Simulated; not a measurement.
A series of calculations on SiHCl$_{3}$

## 1. Relaxation

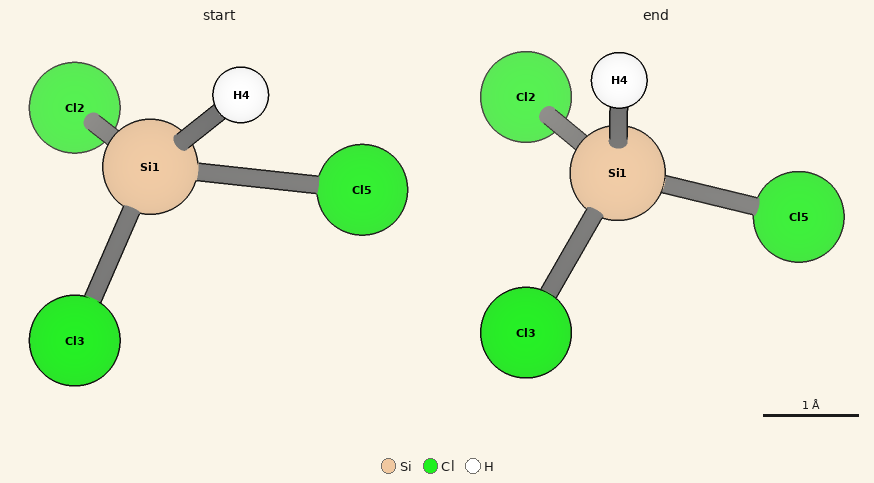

The structure of SiHCl$_{3}$ (started from a transition state, displaced along its imaginary mode) before (left) and after (right) a relaxation, at one scale.

Style: ball-and-stick. Shown from a free direction.

Level of theory: RKS PBE0-D4/def2-TZVP.

Input file:
```yaml
crystal:
  periodic: [false, false, false]
  atoms:
    - {symbol: Si, position_ang: [-0.139235, -0.107072, -0.338067]}
    - {symbol: Cl, position_ang: [1.650012, -0.763339, -1.052542]}
    - {symbol: Cl, position_ang: [-1.122490, -1.730901, 0.396068]}
    - {symbol: H, position_ang: [-0.647808, 1.287425, -0.380003]}
    - {symbol: Cl, position_ang: [0.259521, 1.313887, 1.374443]}
basis:
  gaussian: {orbitals: def2-TZVP}
hamiltonian: {xc: pbe0, dispersion: d4}
relax: {f_tol: 0.005, max_steps: 200}
```

Run as
```bash
dft run in.yaml --threads 2 --pin off --events-out ev --progress --plain --max-ram 4352MiB
```

Question: Summarise the run.

Answer: Over 7 geometry steps the energy falls by 191.6 kJ/mol. The largest force component goes from 2.2 to 0.0013 eV/Å. The atom that moves furthest after the best rigid fit is H4 (0.66 Å). By element the largest moves are H 0.66 Å, Cl 0.43 Å, Si 0.33 Å. Among the contacts that change: Si1–Cl5 2.261 → 2.030 Å, Si1–H4 1.485 → 1.469 Å, Si1–Cl2 2.035 → 2.030 Å. Among the angles between lasting bonds that change: H4–Si1–Cl5 59.4° → 109.4°, Cl2–Si1–H4 126.4° → 109.4°, Cl2–Si1–Cl3 107.1° → 109.5°. Cost: 23 s on 2 threads of Arm Neoverse V2, on a shared host.

## 2. Relaxation

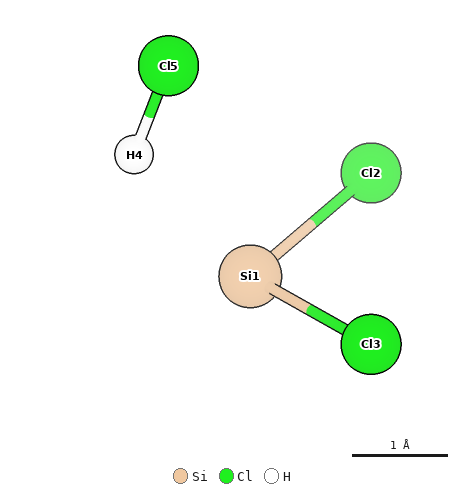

SiHCl$_{3}$ (started from a transition state, displaced along its imaginary mode), before the relaxation. A ball-and-stick model, seen from a free direction.

Level of theory: RKS PBE0-D4/def2-TZVP.

Input
```yaml
crystal:
  periodic: [false, false, false]
  atoms:
    - {symbol: Si, position_ang: [-0.315493, -0.317761, -0.816099]}
    - {symbol: Cl, position_ang: [1.704192, -0.823068, -1.004287]}
    - {symbol: Cl, position_ang: [-1.079975, -1.794751, 0.450370]}
    - {symbol: H, position_ang: [-0.400292, 1.383630, 0.158031]}
    - {symbol: Cl, position_ang: [0.091568, 1.551949, 1.211884]}
basis:
  gaussian: {orbitals: def2-TZVP}
hamiltonian: {xc: pbe0, dispersion: d4}
relax: {f_tol: 0.005, max_steps: 200}
```

Command:
```bash
dft run in.yaml --threads 2 --pin off --events-out ev --progress --plain --max-ram 4352MiB
```

Q: Where does the relaxation end?

A: H4 moves most after the best rigid fit: 1.03 Å. Largest moves by element: H 1.03 Å, Si 0.40 Å, Cl 0.28 Å. Among the contacts that change: Si1–H4 1.962 → 3.371 Å, Si1–Cl5 2.788 → 3.062 Å, H4–Cl5 1.175 → 1.281 Å, Si1–Cl2 2.090 → 2.086 Å. Bond angles that change, for instance: Cl2–Si1–Cl3 103.7° → 101.0°. After 10 accepted moves (11 points after the start) the energy has fallen by 14.9 kcal/mol. Largest force component: 5.1 eV/Å at the start, 0.002 eV/Å at the end. The line search rejected the trial step at point 7 of the run, counted from 0. The run took 33 s on 2 threads of Arm Neoverse V2, on a shared host.

Final geometry:

```xyz
5

Si   -0.2907   -0.6693   -1.0036
Cl    1.7501   -1.1003   -1.0233
Cl   -0.9754   -2.0515    0.4007
H    -0.5697    2.3462    0.4767
Cl    0.0858    1.4750    1.1495
```

After the run, drawn alike:

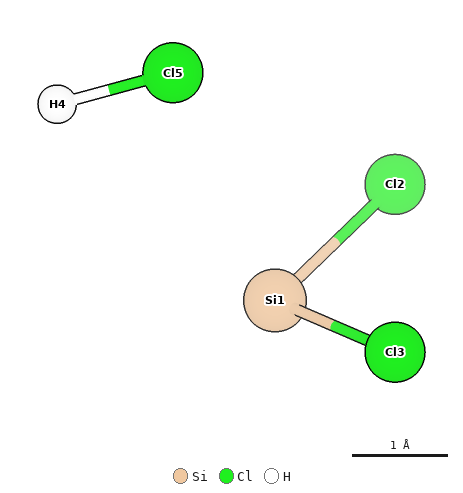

## 3. Reaction

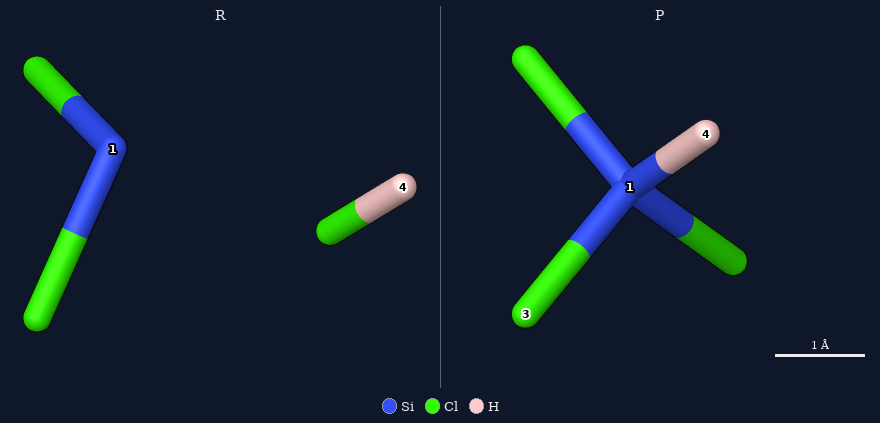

Reactant (R) and product (P) of one elementary step of SiHCl3. The picture is a stick view, seen at a tilt.

Stationary points at PBE0-D4/def2-TZVP, single-point energies with CCSD(T)/CBS, B2PLYP, CCSD(T), B97M-V, BLYP-D4, r2SCAN-D4 (def2-TZVPP where no basis is named). The energies are electronic, without zero-point or thermal terms, and both ends are the relaxed geometries reached downhill from the saddle, with any fragments still in contact. CCSD(T)/CBS stands for a frozen-core estimate: MP2 correlation extrapolated from def2-TZVPP and def2-QZVPP, CCSD(T) minus MP2 from the smaller set.

R:
```xyz
5

Si   -0.2731   -0.6979   -0.9889
Cl    1.7732   -1.1024   -0.9804
Cl   -0.9523   -2.0535    0.4436
H    -0.6043    2.3497    0.4129
Cl    0.0565    1.5042    1.1128
```

P:
```xyz
5

Si   -0.0584    0.0680   -0.0664
Cl    1.6089   -0.5580   -1.0399
Cl   -1.1979   -1.5375    0.4266
H    -0.8277    0.9640   -0.9404
Cl    0.4752    1.0635    1.6199
```

### Predict the saddle point between them and the barrier.

Counted by bonded pieces, R holds HCl + SiCl₂ and P holds SiHCl₃. From R over the saddle to P, bonds form: Si1–H4 (3.37 → 1.64 → 1.47 Å), Si1–Cl5 (3.06 → 2.52 → 2.03 Å). A bond breaks: H4–Cl5 (1.28 → 1.57 → 2.87 Å). The saddle has one imaginary mode, 912i cm⁻¹. The end R keeps a soft imaginary mode of 45i cm⁻¹, so it isn't quite a minimum. With CCSD(T)/CBS the barrier is 71.6 kJ/mol from R and 305.9 kJ/mol from P, and P lies 234.3 kJ/mol below R.

```csv
level,barrier from R (kJ/mol),barrier from P (kJ/mol),P less R (kJ/mol)
CCSD(T)/CBS,71.6,305.9,−234.3
B2PLYP,69.1,296.5,−227.4
CCSD(T),77.5,307.1,−229.6
B97M-V,55.8,287.7,−231.9
BLYP-D4,53.7,250.0,−196.3
r2SCAN-D4,39.4,280.7,−241.2
```

Against CCSD(T)/CBS, B2PLYP comes closest on the barrier from R (−2.4 kJ/mol) and r2SCAN-D4 misses most (−32.1 kJ/mol). At 1 of the 3 structures the mean-field solution behind CCSD(T) isn't stable (a lower one of broken symmetry exists), so those energies are less reliable.

Saddle geometry:

```xyz
5

Si   -0.2274   -0.2124   -0.5771
Cl    1.6771   -0.7932   -1.0284
Cl   -1.1012   -1.7628    0.4232
H    -0.5241    1.3355   -0.1110
Cl    0.1755    1.4329    1.2932
```

The saddle point in the same view, with dashed sticks for the bonds that form or break:

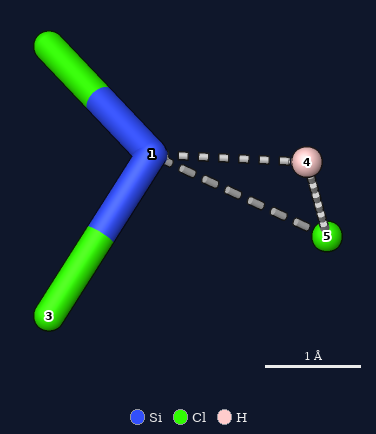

Limits of the set-up: the start holds two separate molecules, 3.1 Å apart at their closest, whose relative position is a soft coordinate.

## 4. Path

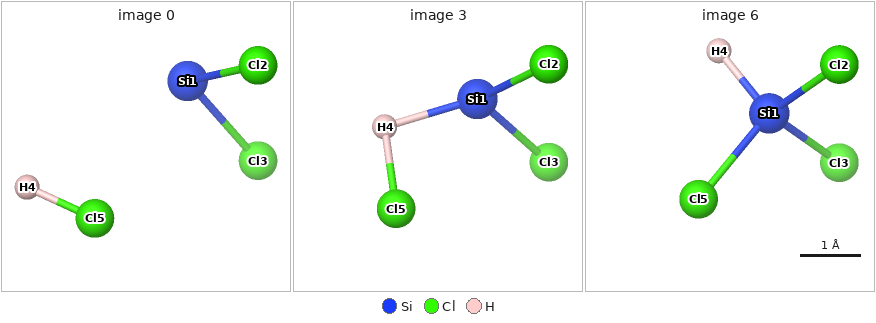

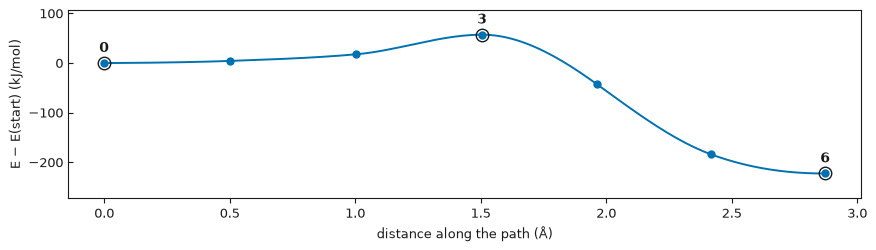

A search for the minimum-energy path of SiHCl3, made up of SiCl2 and HCl by the nudged elastic band. Images are numbered from 0 (start) to 6 (end). A ball-and-stick model, seen from a free direction.

These are results of RKS PBE0-D4/def2-SVP, not measurements. Settings: 5 movable images; climbing image.

Q: What happens along the path, and what is the barrier?

A: The highest point, image 3, lies 57.2 kJ/mol above the start and 279.7 kJ/mol above the end; the end is at −222.4 kJ/mol relative to the start. Breaking: H4–Cl5 (1.28 → 1.59 at the top → 2.87 Å). Forming: Si1–Cl5 (3.06 → 2.51 at the top → 2.03 Å), Si1–H4 (3.37 → 1.64 at the top → 1.47 Å). The band converged in 8 iterations. The largest component of the band force went from 5.4 to 0.022 eV/Å. The climbing image converged on the top of the path. The largest force component is 0.21 eV/Å at the start and 0.29 eV/Å at the end; unless such forces sit on atoms held in place, that end is no minimum, and the barrier measured from it can be far off.

Limits of the set-up: the start holds two separate molecules, 3.1 Å apart at their closest, whose relative position is a soft coordinate.
